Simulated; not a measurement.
# LiBi2: from a guess to a relaxed structure, part 2 of 3

Where does this trial cell of LiBi2 go when cell and atoms are let free?

DFT PBE, scalar-relativistic, plane waves, PAW.

### Step 4. Relaxation on the finer mesh

The end of the coarse run is made exact in the group found at a tolerance of 0.06 Å and reduced to its primitive cell.

File input.yaml:

```yaml
crystal:
  lattice:
    - [3.5109735035, 0.0, 0.0]
    - [-1.7554867517, 3.040592246, 0.0]
    - [0.0, 0.0, 14.9910117438]
  atoms:
    - { symbol: Li, position: [0.0, 0.0, 0.0] }
    - { symbol: Li, position: [0.3333333333, 0.6666666667, 0.5] }
    - { symbol: Bi, position: [0.3333333333, 0.6666666667, 0.1496369642] }
    - { symbol: Bi, position: [0.6666666667, 0.3333333333, 0.3472685254] }
    - { symbol: Bi, position: [0.6666666667, 0.3333333333, 0.6527314746] }
    - { symbol: Bi, position: [0.3333333333, 0.6666666667, 0.8503630358] }
basis:
  ecutwfc: 420
kpoints:
  mp_grid: { grid: [12, 12, 4] }
hamiltonian:
  xc: pbe
scf:
  occupations: { method: gaussian, width: 0.1 }
output:
  forces: true
  stress: true
  eigenvalues: true
  write_density: true
  write_potential: true
  elf: true
  volumetric_format: npy
relax:
  adjacent_minimum: "off"
  f_tol: 0.01
  max_steps: 80
  cell: { stress_tol: 0.05 }
```

Launch:

```sh
$ dft run input.yaml --threads 1 --pin off --max-ram 2560MiB --backend cpu --events-out ev --progress --plain --runs-dir out
```

Output:

```text
Warning: RAYON_NUM_THREADS=1 ignored (pool sized by the plan → 1); use --threads N
Engine: dft, x86_64-unknown-linux-gnu
Pseudopotentials: kind: paw
Pseudopotential: Li, paw, valence charge 3, recommended cutoff 420 eV (normal), Li.paw
Pseudopotential: Bi, paw, valence charge 15, recommended cutoff 420 eV (normal), Bi.paw
Functional definition: PBE
  parameter kappa = 0.804
  parameter beta = 0.06672455060314922
  exchange = pbe_x(kappa = kappa, mu = beta*pi^2/3)
  correlation = pbe_c(beta = beta)
Crystal: 6 atoms, lattice volume = 160.036 Å³
Basis set: ecut = 420 eV, 3105 PW (Γ), exchange–correlation on 48×48×216 points (8 copies of the dense FFT grid, shifted against one another)
Bands: 40, of which v1, the nominal top of the filled ones, is band 33 counted from 1 (32 counted from 0)
Symmetry: 12 space group operations
Space group: P-6m2 (ITA 187), of the structure as read, at distance tolerance 5.4e-5 Å
k-points: 57 of 576 (time reversal used)
Non-local potential: Li, projectors of the file, l = 0: 3, l = 1: 2, l = 2: 1
Non-local potential: Bi, projectors of the file, l = 0: 2, l = 1: 2, l = 2: 2, l = 3: 2
PAW form: soft (Blöchl's): semilocal exchange-correlation on the pseudo side does not see the compensation charge
PAW one-centre angular grid: Li, 110 points (default); XC on 64 Gauss nodes
PAW one-centre angular grid: Bi, 590 points (default); XC on 64 Gauss nodes
Initial density: superposition of atomic densities (neutral atoms: chi_scale 0, normalization atom), corrected by the library's trained network
Initial wavefunctions: pseudopotential atomic-orbital guess
Functional: x = pbe(κ = 0.804, μ = 0.2195149727645171), c = pbe(β = 0.06672455060314922)
SCF iter   1: F=—  HF=-49996.095850 eV  |F-HF|=—  |Δ(HF+E_count)|=         —  Δρ=1.59e-3  dr2=2.86e-2  ethr=1.77e-3  ⟨swp⟩=8.1  Hψ=10206  notcnv=0
preconditioner: auto → Kerker (q_TF=auto, 2.354 Å⁻¹)  [metal: Δε(μ)=0.037 eV  Ē_g=18.910 eV  σ=0.100 eV  W_gap=0.20  n_scr=40 (ndim 8)  ℏωp=23.1 eV  f_vac=0.000  D(μ)=2.85/eV (n_scr^D=8)]
SCF iter   2: F=—  HF=-49996.092402 eV  |F-HF|=—  |Δ(HF+E_count)|=   3.45e-3  Δρ=1.17e-3  dr2=1.71e-2  ethr=4.33e-5  ⟨swp⟩=1.1  Hψ=2742  notcnv=0
SCF iter   3: F=—  HF=-49996.090321 eV  |F-HF|=—  |Δ(HF+E_count)|=   2.08e-3  Δρ=5.07e-4  dr2=2.61e-3  ethr=2.59e-5  ⟨swp⟩=2.0  Hψ=2534  notcnv=0
SCF iter   4: F=—  HF=-49996.089771 eV  |F-HF|=—  |Δ(HF+E_count)|=   5.50e-4  Δρ=3.11e-4  dr2=1.09e-4  ethr=3.96e-6  ⟨swp⟩=2.0  Hψ=2564  notcnv=0
SCF iter   5: F=—  HF=-49996.089810 eV  |F-HF|=—  |Δ(HF+E_count)|=   3.91e-5  Δρ=1.10e-4  dr2=1.94e-5  ethr=1.64e-7  ⟨swp⟩=2.0  Hψ=3967  notcnv=0
SCF iter   6: F=—  HF=-49996.089820 eV  |F-HF|=—  |Δ(HF+E_count)|=   1.03e-5  Δρ=2.72e-5  dr2=1.31e-6  ethr=2.93e-8  ⟨swp⟩=2.3  Hψ=4002  notcnv=0
SCF iter   7: F=-49996.089820 eV  HF=-49996.089820 eV  |F-HF|=4.48e-8  |Δ(HF+E_count)|=   2.25e-7  Δρ=4.16e-6  dr2=8.24e-8  ethr=1.52e-10  ⟨swp⟩=11.8  Hψ=18508  notcnv=0
SCF 1 converged in 7 iterations: F = -49996.089820 eV  dr2 = 8.24e-8
relax step   1: F+E_penalty+E_count = -49996.08981983 eV  Δ(F+E_penalty+E_count) = +0.000e0 eV  max|allowed force component| = 1.953e-1 eV/Å  Δτ_max = 0.0000 Å  P = +0.701 GPa  Ω = 160.036 Å³  (7 SCF iters, dr2 threshold 1.00e-7 eV, accepted)
Crystal: 6 atoms, lattice volume = 164.207 Å³
Basis set: ecut = 420 eV, 3225 PW (Γ), exchange–correlation on 48×48×216 points (8 copies of the dense FFT grid, shifted against one another)
Initial density: handed on by an earlier stage of this run
Initial wavefunctions: those handed on with the density
iter 1 solved again at ethr=3.04e-5 eV; its pass at ethr=3.10e-3 eV (dr2=2.00e-2 eV) is discarded
SCF iter   1: F=—  HF=-49996.146463 eV  |F-HF|=—  |Δ(HF+E_count)|=         —  Δρ=2.25e-3  dr2=2.02e-2  ethr=3.04e-5  ⟨swp⟩=2.7  Hψ=13107  notcnv=0
preconditioner: auto → Kerker (q_TF=auto, 2.344 Å⁻¹)  [metal: Δε(μ)=0.001 eV  Ē_g=7.569 eV  σ=0.100 eV  W_gap=0.01  n_scr=40 (ndim 8)  ℏωp=13.6 eV  f_vac=0.000  D(μ)=3.96/eV (n_scr^D=16)]
SCF iter   2: F=—  HF=-49996.144415 eV  |F-HF|=—  |Δ(HF+E_count)|=   2.05e-3  Δρ=1.30e-3  dr2=7.04e-3  ethr=3.04e-5  ⟨swp⟩=1.0  Hψ=2280  notcnv=0
SCF iter   3: F=—  HF=-49996.143116 eV  |F-HF|=—  |Δ(HF+E_count)|=   1.30e-3  Δρ=1.91e-4  dr2=4.12e-4  ethr=1.07e-5  ⟨swp⟩=2.0  Hψ=2614  notcnv=0
SCF iter   4: F=—  HF=-49996.143012 eV  |F-HF|=—  |Δ(HF+E_count)|=   1.04e-4  Δρ=1.09e-4  dr2=7.77e-5  ethr=6.25e-7  ⟨swp⟩=2.0  Hψ=2655  notcnv=0
SCF iter   5: F=—  HF=-49996.143000 eV  |F-HF|=—  |Δ(HF+E_count)|=   1.23e-5  Δρ=4.04e-5  dr2=3.22e-6  ethr=1.18e-7  ⟨swp⟩=2.8  Hψ=3847  notcnv=0
SCF iter   6: F=-49996.142999 eV  HF=-49996.142999 eV  |F-HF|=1.15e-7  |Δ(HF+E_count)|=   4.86e-7  Δρ=1.57e-5  dr2=5.66e-7  ethr=9.09e-10  ⟨swp⟩=12.0  Hψ=18223  notcnv=0
SCF 2 converged in 6 iterations: F = -49996.142999 eV  dr2 = 5.66e-7
  Residual-converged pass: ⟨swp⟩=1.0  Hψ=2508  notcnv=0  max |occ|·‖R‖ = 7.1e-9 eV (tolerance 1.0e-8 eV)  dr2=5.66e-7  dr2_onsite=2.79e-8  max |Δocc| = 1.2e-10
relax step   2: F+E_penalty+E_count = -49996.14299916 eV  Δ(F+E_penalty+E_count) = -5.318e-2 eV  max|allowed force component| = 3.842e-2 eV/Å  Δτ_max = 0.0882 Å  P = -0.338 GPa  Ω = 164.207 Å³  energy of the carried Pulay correction = -6.620e-4 eV  (6 SCF iters, dr2 threshold 6.00e-7 eV, accepted)
Crystal: 6 atoms, lattice volume = 165.169 Å³
Basis set: ecut = 420 eV, 3227 PW (Γ), exchange–correlation on 48×48×216 points (8 copies of the dense FFT grid, shifted against one another)
iter 1 solved again at ethr=8.74e-6 eV; its pass at ethr=3.10e-3 eV (dr2=5.77e-3 eV) is discarded
SCF iter   1: F=—  HF=-49996.191683 eV  |F-HF|=—  |Δ(HF+E_count)|=         —  Δρ=1.24e-3  dr2=5.73e-3  ethr=8.74e-6  ⟨swp⟩=1.8  Hψ=13446  notcnv=0
preconditioner: auto → Kerker (q_TF=auto, 2.341 Å⁻¹)  [metal: Δε(μ)=0.047 eV  Ē_g=7.596 eV  σ=0.100 eV  W_gap=0.25  n_scr=40 (ndim 8)  ℏωp=13.6 eV  f_vac=0.000  D(μ)=2.33/eV (n_scr^D=8)]
SCF iter   2: F=—  HF=-49996.191069 eV  |F-HF|=—  |Δ(HF+E_count)|=   6.14e-4  Δρ=7.58e-4  dr2=2.33e-3  ethr=8.68e-6  ⟨swp⟩=1.0  Hψ=2280  notcnv=0
SCF iter   3: F=—  HF=-49996.190611 eV  |F-HF|=—  |Δ(HF+E_count)|=   4.58e-4  Δρ=1.23e-4  dr2=1.20e-4  ethr=3.52e-6  ⟨swp⟩=2.0  Hψ=2670  notcnv=0
SCF iter   4: F=—  HF=-49996.190593 eV  |F-HF|=—  |Δ(HF+E_count)|=   1.73e-5  Δρ=5.65e-5  dr2=1.48e-5  ethr=1.83e-7  ⟨swp⟩=2.0  Hψ=2633  notcnv=0
SCF iter   5: F=—  HF=-49996.190593 eV  |F-HF|=—  |Δ(HF+E_count)|=   8.49e-7  Δρ=1.61e-5  dr2=9.74e-7  ethr=2.25e-8  ⟨swp⟩=2.0  Hψ=2631  notcnv=0
SCF iter   6: F=-49996.190592 eV  HF=-49996.190593 eV  |F-HF|=8.13e-8  |Δ(HF+E_count)|=   5.57e-9  Δρ=5.78e-6  dr2=1.52e-7  ethr=9.09e-10  ⟨swp⟩=11.1  Hψ=17454  notcnv=0
SCF 3 converged in 6 iterations: F = -49996.190592 eV  dr2 = 1.52e-7
relax step   3: F+E_penalty+E_count = -49996.19059246 eV  Δ(F+E_penalty+E_count) = -4.759e-2 eV  max|allowed force component| = 3.976e-2 eV/Å  Δτ_max = 0.0226 Å  P = -0.302 GPa  Ω = 165.169 Å³  energy of the carried Pulay correction = -8.124e-4 eV  (6 SCF iters, dr2 threshold 6.00e-7 eV, accepted)
[... 11 lines left out ...]
relax step   4: F+E_penalty+E_count = -49996.17636934 eV  Δ(F+E_penalty+E_count) = +1.422e-2 eV  max|allowed force component| = 3.095e-2 eV/Å  Δτ_max = 0.0241 Å  P = +0.307 GPa  Ω = 165.227 Å³  energy of the carried Pulay correction = -8.214e-4 eV  (6 SCF iters, dr2 threshold 6.00e-7 eV, rejected (line search))
[... 14 lines left out ...]
relax step   5: F+E_penalty+E_count = -49996.19842790 eV  Δ(F+E_penalty+E_count) = -7.835e-3 eV  max|allowed force component| = 1.084e-2 eV/Å  Δτ_max = 0.0109 Å  P = +0.013 GPa  Ω = 164.745 Å³  energy of the carried Pulay correction = -7.463e-4 eV  (9 SCF iters, accepted)
[... 9 lines left out ...]
relax step   6: F+E_penalty+E_count = -49996.19872156 eV  Δ(F+E_penalty+E_count) = -2.937e-4 eV  max|allowed force component| = 3.260e-3 eV/Å  Δτ_max = 0.0069 Å  P = +0.012 GPa  Ω = 164.577 Å³  energy of the carried Pulay correction = -7.201e-4 eV  (5 SCF iters, dr2 threshold 2.30e-8 eV, accepted)
Initial wavefunctions: pseudopotential atomic-orbital guess (no wavefunctions were taken with the density)
iter 1 solved again at ethr=1.07e-7 eV; its pass at ethr=3.10e-3 eV (dr2=7.03e-5 eV) is discarded
SCF iter   1: F=—  HF=-49996.194407 eV  |F-HF|=—  |Δ(HF+E_count)|=         —  Δρ=5.70e-4  dr2=1.34e-5  ethr=1.07e-7  ⟨swp⟩=3.5  Hψ=17088  notcnv=0
SCF iter   2: F=—  HF=-49996.198216 eV  |F-HF|=—  |Δ(HF+E_count)|=   3.81e-3  Δρ=2.89e-4  dr2=3.23e-6  ethr=2.02e-8  ⟨swp⟩=2.0  Hψ=4162  notcnv=0
SCF iter   3: F=—  HF=-49996.199444 eV  |F-HF|=—  |Δ(HF+E_count)|=   1.23e-3  Δρ=1.01e-5  dr2=1.71e-8  ethr=4.89e-9  ⟨swp⟩=2.0  Hψ=4160  notcnv=0
SCF iter   4: F=—  HF=-49996.199445 eV  |F-HF|=—  |Δ(HF+E_count)|=   1.39e-6  Δρ=1.17e-6  dr2=4.63e-9  ethr=2.59e-11  ⟨swp⟩=2.8  Hψ=4097  notcnv=0
SCF iter   5: F=—  HF=-49996.199445 eV  |F-HF|=—  |Δ(HF+E_count)|=  4.58e-10  Δρ=5.16e-7  dr2=1.28e-9  ethr=7.02e-12  ⟨swp⟩=1.0  Hψ=2280  notcnv=0
SCF iter   6: F=—  HF=-49996.199445 eV  |F-HF|=—  |Δ(HF+E_count)|=  3.64e-11  Δρ=1.81e-7  dr2=2.40e-10  ethr=1.93e-12  ⟨swp⟩=1.9  Hψ=2379  notcnv=0
SCF iter   7: F=—  HF=-49996.199445 eV  |F-HF|=—  |Δ(HF+E_count)|=  7.28e-12  Δρ=8.43e-8  dr2=6.44e-11  ethr=1.00e-12  ⟨swp⟩=6.2  Hψ=10168  notcnv=0
SCF iter   8: F=-49996.199445 eV  HF=-49996.199445 eV  |F-HF|=1.46e-11  |Δ(HF+E_count)|=  1.46e-11  Δρ=2.26e-8  dr2=4.63e-12  ethr=1.00e-12  ⟨swp⟩=6.0  Hψ=9147  notcnv=0
SCF 7 converged in 8 iterations: F = -49996.199445 eV  dr2 = 4.63e-12
relax step   7: F+E_penalty+E_count = -49996.19944529 eV  Δ(F+E_penalty+E_count) = -7.237e-4 eV  max|allowed force component| = 3.332e-3 eV/Å  Δτ_max = 0.0000 Å  P = +0.016 GPa  Ω = 164.577 Å³  stress off target by 2.87e-2 GPa  SCF on the basis re-selected at this cell (its energy is not comparable with the rows above)  (8 SCF iters)
basis re-selected at this cell: Δ(F+E_penalty+E_count) = -7.237e-4 eV, ΔP = +0.004 GPa vs the last step (what re-selecting the basis moved, of the pressure what is left beyond the Pulay correction that the steps carried, after the strain that the cell walked since its last selection, with what the two solves' SCF thresholds leave and, on support functions, any second-order correction that the steps lacked; it is no measure of the basis error at this ecutwfc). This SCF's stress stands 2.87e-2 GPa from its target on what of the cell is left free (relax.cell.stress_tol is 5.00e-2 GPa) and its largest allowed force component is 3.33e-3 eV/Å (relax.f_tol is 1.00e-2 eV/Å): within both
SCF converged after 8 iterations
Free energy (F): -49996.199445 eV
Harris-Foulkes:  -49996.199445 eV  (|F-HF|=1.46e-11)
Internal energy: -49996.188770 eV  (E = F + TS)
E sigma→0 (E₀):  -49996.194108 eV
Entropy (-TS):   -0.010675 eV (-1.779 meV/atom)
Fermi energy:    8.987326 eV
--- Per-component energies (eV) ---
  E_band       = -622.046912
  E_kinetic    = 1251.491718
  E_local      = -6665.025919  (includes V_loc(G=0)·N_el)
  E_nonlocal   = 2171.572303
  E_hartree    = 2196.469050
  E_xc         = -625.991897
  E_vxc        = -603.866697  (∫ρ·V_xc dr)
  E_paw        = -42694.229858  (= ΣΔE_a)
  E_vpaw       = -1169.154739  (= ΣTr[D̂ρ^β])
  E_aug_tail   = -0.001769  (compensation charges beyond the density's cutoff)
  E_ewald      = -5630.472397
  E_smearing   = -0.010675  (= −TS)
  E_closure    = 0.000000  (closes the sum)
  Σ components = -49996.199445   (vs F -49996.199445, Δ=0.00e0)
--- Forces (eV/Å), atoms counted from 1 ---
  atom   1  Li    -0.00000000     0.00000000     0.00000000
  atom   2  Li     0.00000000     0.00000000     0.00000000
  atom   3  Bi     0.00000000     0.00000000    -0.00206357
  atom   4  Bi    -0.00000000     0.00000000     0.00333176
  atom   5  Bi    -0.00000000     0.00000000    -0.00333176
  atom   6  Bi     0.00000000     0.00000000     0.00206357
  max |Σ_I F_I| component: 2.16e-16 eV/Å
--- Stress (GPa, compression-positive) ---
        0.010199       0.000000       0.000000
        0.000000       0.010199       0.000000
        0.000000       0.000000       0.028674
  P = ⅓ Tr σ = 0.0164 GPa (0.164 kbar)
--- Band table (eV; the first three rows and the last of 57) ---
  k-point 0: bands = ["-37.5142", "-37.4820", "-13.9366", "-13.9366", "-13.9365", "-13.9365", "-13.9306", "-13.9306", "-13.9305", "-13.9305", "-13.8654", "-13.8627", "-13.8499", "-13.8472", "-13.7722", "-13.7722", "-13.7716", "-13.7716", "-13.7563", "-13.7563", "-13.7559", "-13.7559", "-3.8045", "-3.7451", "-3.1732", "-3.0851", "4.3813", "5.2172", "6.3252", "8.1044", "11.3166", "13.7363", "13.7363", "13.9094", "13.9094", "14.0918", "14.0918", "14.2993", "14.2993", "14.4077"]
  k-point 1: bands = ["-37.5142", "-37.4820", "-13.9366", "-13.9366", "-13.9365", "-13.9365", "-13.9306", "-13.9306", "-13.9305", "-13.9305", "-13.8653", "-13.8629", "-13.8497", "-13.8474", "-13.7721", "-13.7721", "-13.7717", "-13.7717", "-13.7563", "-13.7563", "-13.7559", "-13.7559", "-3.7967", "-3.7548", "-3.1593", "-3.0971", "4.4607", "5.0089", "6.6331", "7.8261", "11.6824", "13.5975", "13.7530", "13.7530", "13.8668", "13.8668", "14.1393", "14.1393", "14.2774", "14.2774"]
  k-point 2: bands = ["-37.5142", "-37.4820", "-13.9366", "-13.9366", "-13.9365", "-13.9365", "-13.9306", "-13.9306", "-13.9305", "-13.9305", "-13.8651", "-13.8631", "-13.8494", "-13.8476", "-13.7721", "-13.7721", "-13.7717", "-13.7717", "-13.7563", "-13.7563", "-13.7559", "-13.7559", "-3.7777", "-3.7757", "-3.1275", "-3.1271", "4.6818", "4.6924", "7.2314", "7.2356", "12.5331", "12.5479", "13.7972", "13.7972", "13.8038", "13.8038", "14.2175", "14.2175", "14.2180", "14.2180"]
  k-point 56: bands = ["-37.5108", "-37.4786", "-13.8559", "-13.8557", "-13.8543", "-13.8543", "-13.8500", "-13.8499", "-13.8477", "-13.8477", "-13.8338", "-13.8336", "-13.8276", "-13.8266", "-13.8181", "-13.8181", "-13.8057", "-13.8051", "-13.7456", "-13.7426", "-13.7349", "-13.7320", "-0.5510", "-0.5392", "-0.4539", "-0.4453", "5.8343", "5.9217", "6.0550", "6.0811", "6.1060", "6.2653", "6.5084", "6.6880", "8.4952", "8.5683", "9.7105", "9.8094", "11.7109", "12.1901"]
--- Relaxed structure (6 steps of the walk, 5 accepted, 1 SCFs on fresh bases) ---
  F+E_penalty+E_count = -49996.19944529 eV   max|allowed force component| = 3.332e-3 eV/Å   (the final SCF, on the basis selected at the relaxed cell)
  cell:  # Å, volume = 164.5775 Å³
    - [3.434453839887137, -2.8238318893718994e-11, 0.0]
    - [-1.7172269199191135, 2.9743242734813933, 0.0]
    - [0.0, 0.0, 16.111069647322033]
  atoms:
    - { symbol: Li, position: [-1.850371707681667e-17, -2.4671622769088913e-17, 0.0] }
    - { symbol: Li, position: [0.33333333333333326, 0.6666666666666665, 0.5] }
    - { symbol: Bi, position: [0.33333333333333326, 0.6666666666666665, 0.1460115749799949] }
    - { symbol: Bi, position: [0.6666666666666665, 0.33333333333333326, 0.353474219681171] }
    - { symbol: Bi, position: [0.6666666666666665, 0.33333333333333326, 0.6465257803188289] }
    - { symbol: Bi, position: [0.33333333333333326, 0.6666666666666665, 0.853988425020005] }
```

Run time: 8.8 min. Hardware: 1 thread of Intel Xeon at 2.50GHz (Skylake/Cascade Lake), shared host; peak memory 0.58 GiB.

Step by step:

```csv
step,E - E(step 1) (eV/cell),largest force component (eV/Å),pressure (GPa),volume (Å³)
1,0.0000,0.1953,0.70,160.04
2,-0.0532,0.0384,-0.34,164.21
3,-0.1008,0.0398,-0.30,165.17
4,-0.0865,0.0309,0.31,165.23
5,-0.1086,0.0108,0.01,164.75
6,-0.1089,0.0033,0.01,164.58
7,-0.1096,0.0033,0.02,164.58
```

Step 1 is the start. Step 7 repeats the geometry before it on a plane-wave basis chosen anew for that cell, so its energy need not be comparable with the rows above. Step 4 was tried and not accepted.

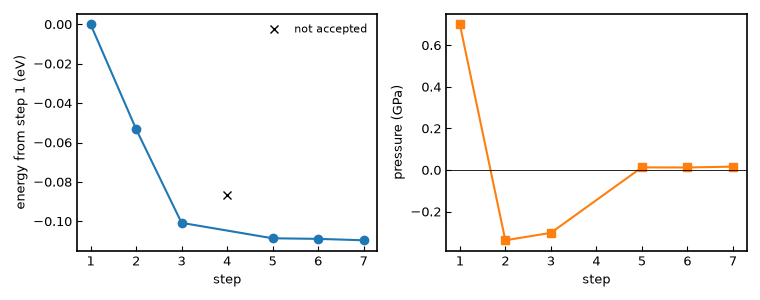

Energy and pressure along the relaxation.

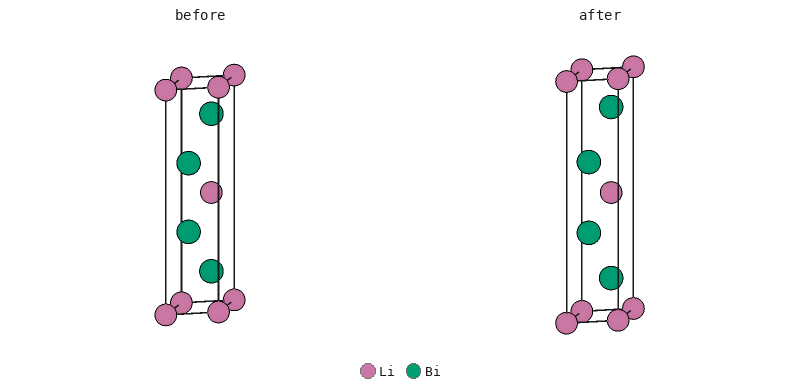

Before and after, at one scale.

|  | before | after | change |
| --- | --- | --- | --- |
| a (Å) | 3.511 | 3.434 | -2.2 % |
| b (Å) | 3.511 | 3.434 | -2.2 % |
| c (Å) | 14.991 | 16.111 | +7.5 % |
| volume (Å³/atom) | 26.67 | 27.43 | +2.8 % |
| shortest distance (Å) | 3.023 | 3.077 | +1.8 % |
| space group (0.01 Å) | P-6m2 | P-6m2 | same |

Forces and stress were held to the start's 12 operations: a distortion of lower symmetry was not tested.

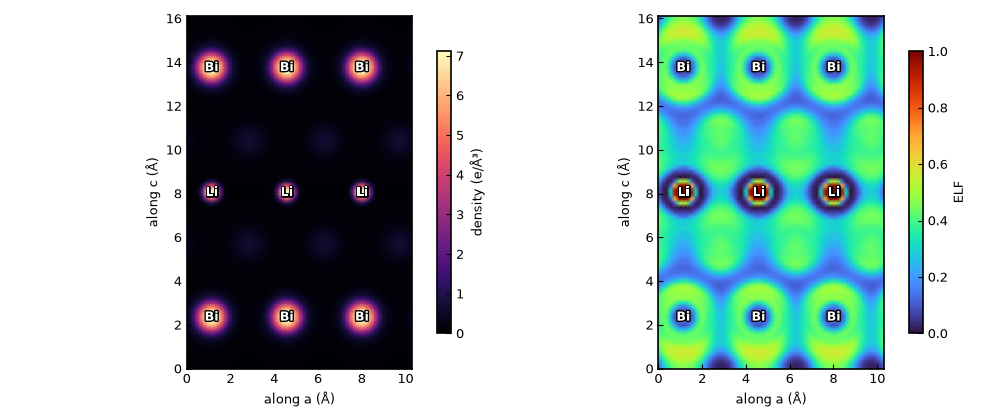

Density (left) and ELF (right) in a lattice plane of the grid's cell (edges 3.43 and 16.11 Å, at 0.667 of the third edge), which holds Li and Bi. Only atoms in the plane are labelled; the density scale stops at 7.12 e/Å³. Both are smooth fields of the valence electrons: close to the nuclei they are not physical.

Maxima of ELF outside the ion cores: 0.58 beside Bi, off the lines to its neighbours, 1.7 Å from Bi.

[end of part 2 of 3]
